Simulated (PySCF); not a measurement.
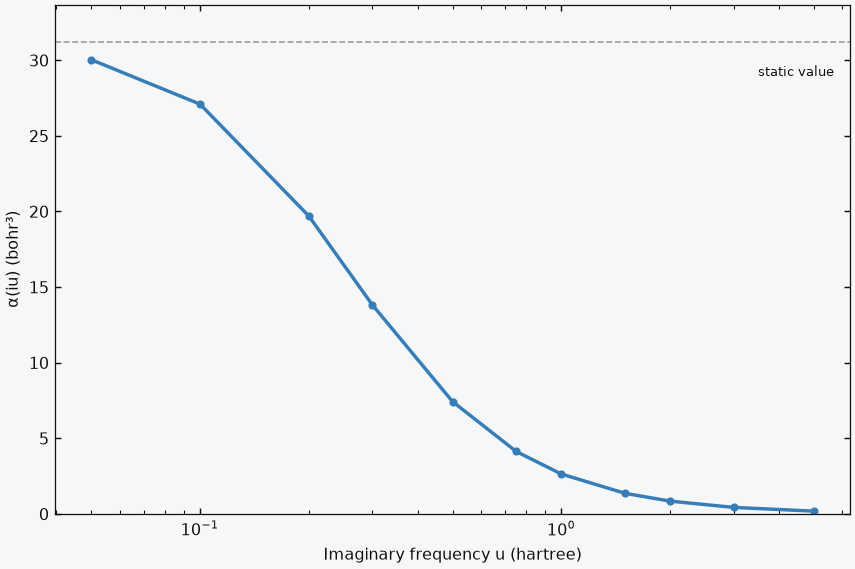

Dipole polarisability at imaginary frequency of In⁺ ([Kr] 4d¹⁰ 5s 5p). Coupled response at the HSE06 level; PySCF, dyall-av2z, non-relativistic, unrestricted single determinants, no spin-orbit coupling.

### Describe the response.

The static dipole polarisability is 31.2 bohr³; α(iu) falls to half of it near u = 0.27 hartree. The Casimir–Polder integral gives C₆ = 197 hartree bohr⁶ for two such species.
